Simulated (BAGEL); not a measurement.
**singlet GeH2Br− at 6 levels**

We compute a comparison of 6 runs (HF/6-31G*, HF/aug-cc-pVDZ, B3LYP/6-31G*, B3LYP/aug-cc-pVDZ, PBE0/aug-cc-pVDZ, RI-MP2/aug-cc-pVDZ) of singlet GeH2Br−. 

The results are computed with BAGEL 1.2.2.

1 further run of the same task is left out (set aside as unsound or not needed).

## Step 1: The system as given

The species is GeH2Br− (4 atoms), meant as a singlet with charge -1. As SMILES of the parent species, `[GeH2][Br]`. The coordinates come from a PBE0-D4/def2-TZVP relaxation. That shape belongs to the parent species and isn't relaxed for this state.

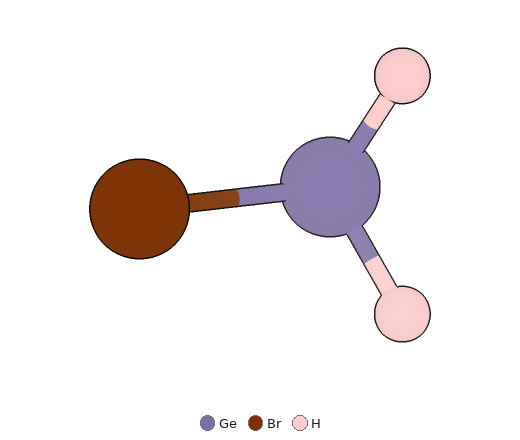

The structure, seen from a chosen angle (germanium purple, bromine brown, hydrogen pink).

## Step 2: A single-point energy at HF/6-31G(d) (density fitting with qzvpp-jkfit, spherical functions) (run 1)

Contents of calc.json:

```json
{ "bagel": [

{
  "title": "molecule",
  "basis": "6-31gs.json",
  "df_basis": "qzvpp-jkfit",
  "angstrom": true,
  "geometry": [
    { "atom": "Ge", "xyz": [    0.070100,   -0.433600,   -0.287800 ] },
    { "atom": "Br", "xyz": [    1.030500,    0.294100,    1.680700 ] },
    { "atom": "H", "xyz": [   -1.452500,   -0.535300,   -0.040300 ] },
    { "atom": "H", "xyz": [    0.407400,    0.614600,   -1.372800 ] }
  ]
},
{ "title": "hf", "charge": -1 },
{ "title": "print", "file": "orbitals.molden", "orbitals": true }

]}
```

The basis set 6-31G* is read from a file made from the Basis Set Exchange's data (not shown).

Launch:

```console
$ BAGEL_NUM_THREADS=1 BAGEL calc.json > calc.out
```

The program printed:

```text
* using 1 threads per process

  ===============================================================
  ===============================================================

  *** Geometry ***

  { "atom" : "Ge", "xyz" : [      0.132470,     -0.819385,     -0.543863 ] },
  { "atom" : "Br", "xyz" : [      1.947363,      0.555768,      3.176063 ] },
  { "atom" : "H", "xyz" : [     -2.744827,     -1.011570,     -0.076156 ] },
  { "atom" : "H", "xyz" : [      0.769874,      1.161426,     -2.594216 ] },

  Number of auxiliary basis functions:      568

  Since a DF basis is specified, we compute 2- and 3-index integrals:
    o Being stored without compression. Storage requirement is 0.021 GB

  Number of basis functions:       68
  Number of electrons      :       69

    * METHOD: MOLECULE                             0.28

  *** RHF ***

  === Nuclear Repulsion ===
   290.7302697315

      * DIIS with orbital gradients will be used.

  === RHF iteration (6-31gs.json) ===
      0      -4648.33390611          0.00576940           0.08
      1      -4648.36041617          0.00311146           0.07
      2      -4648.36391801          0.00065649           0.07
      3      -4648.36468523          0.00020167           0.07
      4      -4648.36483190          0.00008939           0.07
      5      -4648.36486084          0.00004216           0.07
      6      -4648.36486582          0.00001663           0.07
      7      -4648.36486629          0.00000549           0.07
      8      -4648.36486636          0.00000169           0.07
      9      -4648.36486637          0.00000053           0.07
     10      -4648.36486637          0.00000015           0.07
     11      -4648.36486637          0.00000005           0.07
     12      -4648.36486637          0.00000003           0.07
     13      -4648.36486637          0.00000001           0.07
     14      -4648.36486637          0.00000000           0.07
    * SCF iteration converged.

    * Permanent dipole moment:
           (   -0.041732,    -0.690303,    -0.653836) a.u.

    * METHOD: HF                                   1.35

    * METHOD: PRINT                                0.01

  ===============================================================
```

Wall time 1.8 s (1 thread of Arm Neoverse V2, shared host); peak memory 0.12 GiB.

## Step 3: The energy at HF/aug-cc-pVDZ (density fitting with qzvpp-jkfit) (run 2)

Contents of hf.json:

```json
{ "bagel" : [

{
  "title" : "molecule",
  "basis" : "aug-cc-pvdz.json",
  "df_basis" : "qzvpp-jkfit",
  "angstrom" : true,
  "geometry" : [
    { "atom" : "Ge", "xyz" : [    0.070100,   -0.433600,   -0.287800 ] },
    { "atom" : "Br", "xyz" : [    1.030500,    0.294100,    1.680700 ] },
    { "atom" : "H", "xyz" : [   -1.452500,   -0.535300,   -0.040300 ] },
    { "atom" : "H", "xyz" : [    0.407400,    0.614600,   -1.372800 ] }
  ]
},
{
  "title" : "hf",
  "charge" : -1
},
{
  "title" : "print",
  "file" : "orbitals.molden",
  "orbitals" : true
}

]}
```

The basis set aug-cc-pVDZ is read from a file made from the Basis Set Exchange's data (not shown).

Launch:

```console
$ BAGEL_NUM_THREADS=1 BAGEL hf.json > hf.out
```

The program printed:

```text
* using 1 threads per process

  ===============================================================
  ===============================================================

  *** Geometry ***

  { "atom" : "Ge", "xyz" : [      0.132470,     -0.819385,     -0.543863 ] },
  { "atom" : "Br", "xyz" : [      1.947363,      0.555768,      3.176063 ] },
  { "atom" : "H", "xyz" : [     -2.744827,     -1.011570,     -0.076156 ] },
  { "atom" : "H", "xyz" : [      0.769874,      1.161426,     -2.594216 ] },

  Number of auxiliary basis functions:      568

  Since a DF basis is specified, we compute 2- and 3-index integrals:
    o Being stored without compression. Storage requirement is 0.037 GB

  Number of basis functions:       90
  Number of electrons      :       69

    * METHOD: MOLECULE                             0.30

  *** RHF ***

  === Nuclear Repulsion ===
   290.7302697315

      * DIIS with orbital gradients will be used.

  === RHF iteration (aug-cc-pvdz.json) ===
      0      -4648.87715453          0.00593217           0.11
      1      -4648.91298789          0.00249475           0.10
      2      -4648.91834360          0.00084570           0.10
      3      -4648.91956238          0.00026939           0.10
      4      -4648.91977303          0.00012421           0.10
      5      -4648.91981585          0.00003731           0.10
      6      -4648.91981860          0.00001221           0.10
      7      -4648.91981889          0.00000306           0.10
      8      -4648.91981891          0.00000137           0.10
      9      -4648.91981891          0.00000059           0.10
     10      -4648.91981891          0.00000022           0.10
     11      -4648.91981891          0.00000010           0.10
     12      -4648.91981891          0.00000004           0.10
     13      -4648.91981891          0.00000002           0.10
     14      -4648.91981891          0.00000001           0.10
    * SCF iteration converged.

    * Permanent dipole moment:
           (   -0.170160,    -0.632446,    -0.783171) a.u.

    * METHOD: HF                                   1.82

    * METHOD: PRINT                                0.01

  ===============================================================
```

Wall time 2.3 s (1 thread of Arm Neoverse V2, shared host); peak memory 0.15 GiB.

Runs 3 to 5 aren't shown in full; the table further down has their settings and results.

## Step 4: A single-point energy at RI-MP2/aug-cc-pVDZ (density fitting with qzvpp-jkfit) (run 6)

Contents of mp2.json:

```json
{ "bagel" : [

{
  "title" : "molecule",
  "basis" : "aug-cc-pvdz.json",
  "df_basis" : "qzvpp-jkfit",
  "angstrom" : true,
  "geometry" : [
    { "atom" : "Ge", "xyz" : [       0.070100,      -0.433600,      -0.287800 ] },
    { "atom" : "Br", "xyz" : [       1.030500,       0.294100,       1.680700 ] },
    { "atom" : "H", "xyz" : [      -1.452500,      -0.535300,      -0.040300 ] },
    { "atom" : "H", "xyz" : [       0.407400,       0.614600,      -1.372800 ] }
  ]
},

{
  "title" : "hf",
  "charge" : -1
},

{
  "title" : "mp2",
  "charge" : -1,
  "ncore" : 18
}

]}
```

The basis set aug-cc-pVDZ is read from a file made from the Basis Set Exchange's data (not shown).

Launch:

```console
$ BAGEL_NUM_THREADS=1 BAGEL mp2.json > mp2.out
```

The program printed:

```text
* using 1 threads per process

  ===============================================================
  ===============================================================

  *** Geometry ***

  { "atom" : "Ge", "xyz" : [      0.132470,     -0.819385,     -0.543863 ] },
  { "atom" : "Br", "xyz" : [      1.947363,      0.555768,      3.176063 ] },
  { "atom" : "H", "xyz" : [     -2.744827,     -1.011570,     -0.076156 ] },
  { "atom" : "H", "xyz" : [      0.769874,      1.161426,     -2.594216 ] },

  Number of auxiliary basis functions:      568

  Since a DF basis is specified, we compute 2- and 3-index integrals:
    o Being stored without compression. Storage requirement is 0.037 GB

  Number of basis functions:       90
  Number of electrons      :       69

    * METHOD: MOLECULE                             0.30

  *** RHF ***

  === Nuclear Repulsion ===
   290.7302697315

      * DIIS with orbital gradients will be used.

  === RHF iteration (aug-cc-pvdz.json) ===
      0      -4648.87715453          0.00593217           0.11
      1      -4648.91298789          0.00249475           0.11
      2      -4648.91834360          0.00084570           0.11
      3      -4648.91956238          0.00026939           0.11
      4      -4648.91977303          0.00012421           0.11
      5      -4648.91981585          0.00003731           0.11
      6      -4648.91981860          0.00001221           0.11
      7      -4648.91981889          0.00000306           0.11
      8      -4648.91981891          0.00000137           0.11
      9      -4648.91981891          0.00000059           0.10
     10      -4648.91981891          0.00000022           0.11
     11      -4648.91981891          0.00000010           0.11
     12      -4648.91981891          0.00000004           0.11
     13      -4648.91981891          0.00000002           0.11
     14      -4648.91981891          0.00000001           0.11
    * SCF iteration converged.

    * Permanent dipole moment:
           (   -0.170160,    -0.632446,    -0.783171) a.u.

    * METHOD: HF                                   1.87

  *** RHF ***

  === Nuclear Repulsion ===
   290.7302697315

      * DIIS with orbital gradients will be used.

  === RHF iteration (aug-cc-pvdz.json) ===
      0      -4648.91981891          0.00000000           0.10
    * SCF iteration converged.

    * Permanent dipole moment:
           (   -0.170160,    -0.632446,    -0.783171) a.u.

  === DF-MP2 calculation ===

    * freezing 18 orbitals
    * 3-index integral transformation done
    * assembly done

      MP2 correlation energy:   -0.2729559158      0.05

      MP2 total energy:       -4649.1927748277

    * METHOD: MP2                                  0.27

  ===============================================================
```

Wall time 2.6 s (1 thread of Arm Neoverse V2, shared host); peak memory 0.15 GiB.

## Step 5: Overview of the runs

```tsv
run	level	frozen core orbitals	energy (Eh)	HOMO energy (eV)	LUMO energy (eV)	HOMO–LUMO gap (eV)	wall time
1	HF/6-31G* (density fitting with qzvpp-jkfit, spherical functions)	–	-4648.364866	-1.29	7.85	9.14	1.8 s
2	HF/aug-cc-pVDZ (density fitting with qzvpp-jkfit)	–	-4648.919819	-1.58	4.37	5.95	2.3 s
3	B3LYP/6-31G* (density fitting with qzvpp-jkfit, spherical functions)	–	-4651.886523	0.92	4.83	3.91	4.8 s
4	B3LYP/aug-cc-pVDZ (density fitting with qzvpp-jkfit)	–	-4652.436194	0.38	3.15	2.77	6 s
5	PBE0/aug-cc-pVDZ (density fitting with qzvpp-jkfit)	–	-4651.794890	0.27	3.31	3.04	6 s
6	RI-MP2/aug-cc-pVDZ (density fitting with qzvpp-jkfit)	18	-4649.192775	–	–	–	2.6 s
```

## Step 6: What came out

| quantity | value |
| --- | --- |
| run 6: total energy | -4649.19277 Eh |
| run 6: correlation energy (18 core orbitals frozen) | -273.0 mEh |

**Reading.** Over runs 1, 2, 3, 4, 5 the HOMO–LUMO gap runs from 2.77 eV (B3LYP/aug-cc-pVDZ) to 9.14 eV (HF/6-31G*). The two ends differ in method and basis. The empty levels of an anion lie above zero and hang on the basis. Totals of different functionals can't be ranked against each other. In runs 3, 4, 5 the HOMO lies above zero, so the outermost electron may be held by the basis alone. All runs together took 24 s, the longest 6 s.
